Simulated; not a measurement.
**CH7FNSi (SMILES C[NH2+][SiH2]F) (charge +1): density, localisation and related maps**

The calculation's input:

```
crystal:
  periodic: [false, false, false]
  atoms:
    - symbol: C
      position_ang: [-0.691244, 1.424449, -0.348812]
    - symbol: F
      position_ang: [2.165371, 2.470974, -0.953446]
    - symbol: N
      position_ang: [0.439908, 0.467546, -0.560398]
    - symbol: Si
      position_ang: [1.790727, 1.112483, -1.711363]
    - symbol: H
      position_ang: [-1.186657, 1.609266, -1.310477]
    - symbol: H
      position_ang: [-0.286610, 2.364741, 0.044940]
    - symbol: H
      position_ang: [-1.409343, 0.997037, 0.361734]
    - symbol: H
      position_ang: [0.076221, -0.430209, -0.908374]
    - symbol: H
      position_ang: [0.867481, 0.241456, 0.348492]
    - symbol: H
      position_ang: [2.857124, 0.099004, -1.635169]
    - symbol: H
      position_ang: [1.097622, 1.344139, -2.990326]
basis:
  gaussian:
    orbitals: def2-TZVPD
total_charge: 1
hamiltonian:
  xc: {name: PBE0}
output: {forces: true, orbitals: {seedname: orbitals}}
```

Run with:

```sh
dft run input.yaml --threads 2 --pin off --max-ram 4350MiB --events-out events.jsonl --progress --plain --runs-dir runs
```

Geometry: PBE0-D3(BJ)/def2-SVP.

All numbers below come from isolated molecule in a Gaussian basis; Kohn-Sham density functional theory, functional PBE0.

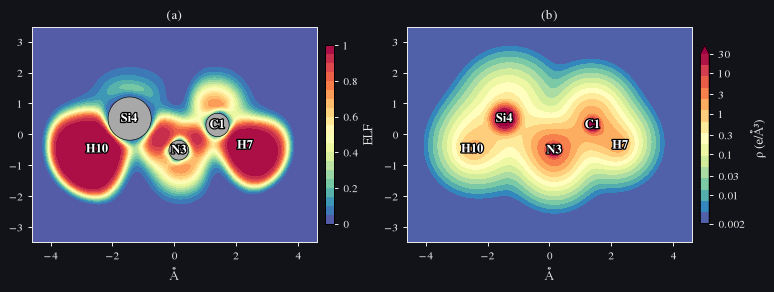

Figure 1. (a) electron localisation function; (b) electron density on the plane of atoms C1, N3 and Si4. Grey discs cover the atomic cores in the ELF map.

**What do the fields say about this system?**

Atoms in the plane: C, N, Si and H. C–N (1.50 Å): the density is about 1.7 e/Å³ at the midpoint; the ELF peaks at about 0.95 between the atoms (a covalent bond). Si–N (1.89 Å): the density is about 0.85 e/Å³ at the midpoint; the ELF peaks at about 0.95 between the atoms (a shared but strongly polarised pair). C–H (1.10 Å): the density is about 2.1 e/Å³ at the midpoint; the ELF climbs to about 1 towards the hydrogen, as it does in any bond to H; a covalent bond by its length. Si–H (1.47 Å): ρ is about 0.87 e/Å³ halfway; the ELF climbs to about 1 towards the hydrogen.

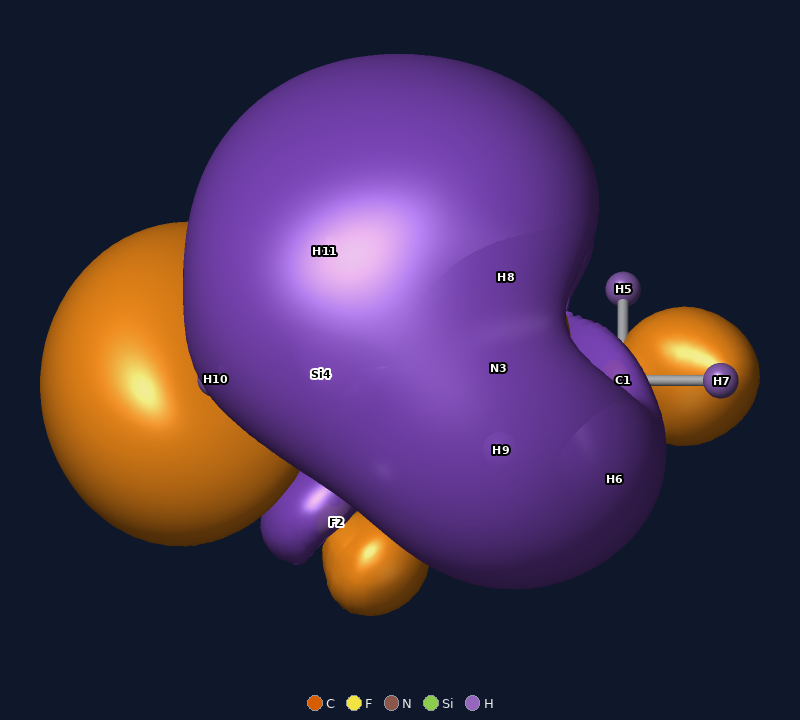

Figure 2. The LUMO at ±0.06 Å⁻³ᐟ² (orange and purple are the two phases), seen from one side.

**What is the character of this orbital?**

Its weight (Hirshfeld) is mainly on Si4 (about 50 %), H8 (about 10 %), N3 (about 10 %), H9 (about 5 %), H10 (about 5 %) and H11 (about 5 %). Its energy is −5.46 eV.

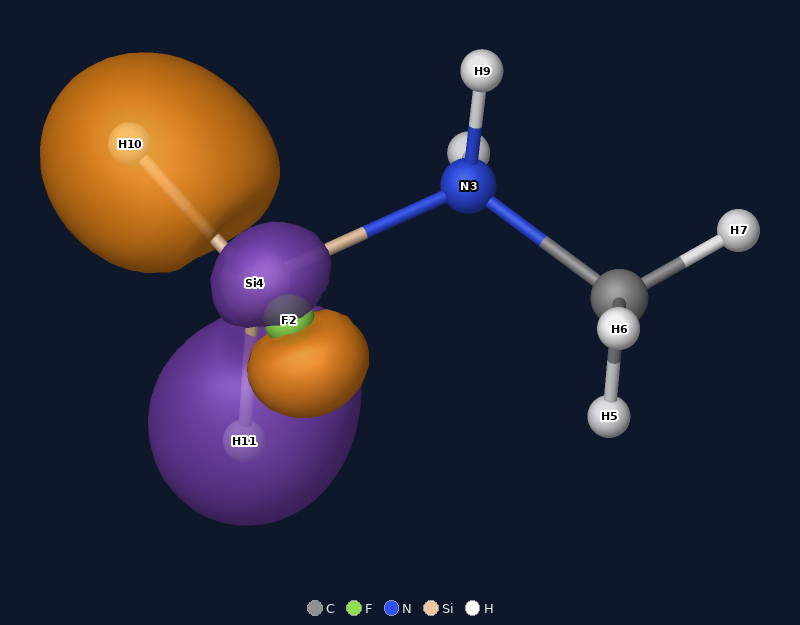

Figure 3. The HOMO at ±0.2 Å⁻³ᐟ² (orange and purple are the two phases), seen at a tilt.

**What is the character of this orbital?**

By Hirshfeld shares it lies mainly on Si4 (about 35 %), H10 (about 25 %), H11 (about 20 %) and F2 (about 15 %). Its energy is −15.30 eV.

Cost: the run behind this (11 atoms in its input) needed 13 s of wall time on 2 threads of Intel Xeon at 2.5 GHz (Skylake/Cascade Lake). The host was shared with other jobs. The program was a development build.
